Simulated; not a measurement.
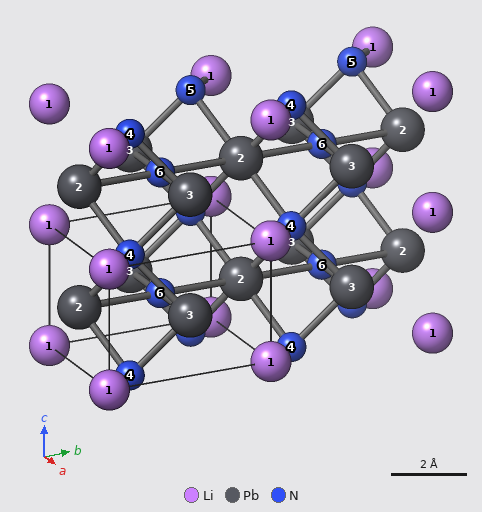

This is the input geometry for a relaxation of crystalline LiPb2N3 (built on the LaAl2Cu3-65 type type). The picture is a ball-and-stick view of the cell of the calculation, repeated 1 × 2 × 2 with one cell outlined, seen slightly off an axis.

All numbers below come from DFT, r2SCAN+rVV10, plane waves, PAW.

Input
```yaml
crystal:
  lattice:
    - [3.1288627072, -4.5173688145, 0.0]
    - [3.1288627072, 4.5173688145, 0.0]
    - [0.0, 0.0, 3.3399335233]
  atoms:
    - { symbol: Li, position: [0.0, 0.0, 0.0] }
    - { symbol: Pb, position: [0.5, 0.0, 0.5] }
    - { symbol: Pb, position: [0.0, 0.5, 0.5] }
    - { symbol: "N", position: [0.7993845476, 0.2006154524, 0.0] }
    - { symbol: "N", position: [0.2006154524, 0.7993845476, 0.0] }
    - { symbol: "N", position: [0.5, 0.5, 0.5] }
kpoints:
  mp_grid: { grid: [4, 4, 8] }
hamiltonian:
  xc: r2scan
  dispersion: rvv10
scf:
  occupations: { method: fermi_dirac, width: 0.03 }
relax:
  f_tol: 0.01
  cell: {}
  max_steps: 120
```

Run as
```bash
dft run input.yaml --threads 2 --pin off --max-ram 2211MiB --backend cpu --events-out ev --progress --plain --runs-dir out
```

Q: Predict the outcome.

A: Over 2 accepted moves (4 points after the start) the energy falls by 3.3 meV per cell of the calculation. The largest force component goes from 0.1 to 0.0072 eV/Å. The pressure goes from −0.72 to 0.01 GPa. The line search rejected the trial step at point 1 of the run. The SCF was repeated once at an unchanged geometry on a basis and grid sized afresh for the cell, which shifted the energy by 0.1 meV per cell of the calculation at most. The largest moves relative to the cell, 0.009 Å, are those of N4 and N5. N4 goes along [1 −1 0]. Pb and Li stay in place. The volume changes by −0.8 %, with a = b 5.495 → 5.477 Å (−0.3 %), c 3.340 → 3.338 Å (−0.1 %), γ 110.6° → 110.7°. Near-neighbour distances that change, for instance: Li1–N4 1.813 → 1.799 Å, Pb2–N6 2.748 → 2.738 Å, Pb2–N4 2.331 → 2.327 Å. The space group stays Cmmm (No. 65).

Step by step:

| step | E − E(0), meV/atom | largest force component, eV/Å | pressure, GPa | volume, Å³/atom | note |
| --- | --- | --- | --- | --- | --- |
| 0 | 0.00 | 0.1033 | -0.72 | 15.736 |  |
| 1 | 0.21 | 0.0617 | 0.09 | 15.611 | rejected |
| 2 | -0.56 | 0.0233 | -0.05 | 15.615 |  |
| 3 | -0.57 | 0.0072 | 0.01 | 15.606 |  |
| 4 | -0.55 | 0.0072 | 0.01 | 15.606 | same geometry, new basis |

Final geometry:

```
Li Pb N
1.0
     3.11256   -4.50607    0.00000
     3.11256    4.50607    0.00000
     0.00000    0.00000    3.33803
Li Pb N
1 2 3
Cartesian
  6.2251 0.0000 3.3380
  4.6688 2.2530 1.6690
  4.6688 -2.2530 1.6690
  3.1126 -2.7066 3.3380
  3.1126 2.7066 3.3380
  3.1126 0.0000 1.6690
```

Timing: the r2SCAN+rVV10 relaxation behind this (6 atoms in its input) took 39 s of wall time on 2 threads of Arm Neoverse V2, with a peak memory of 0.74 GiB. The host was shared, and the program was a development build.
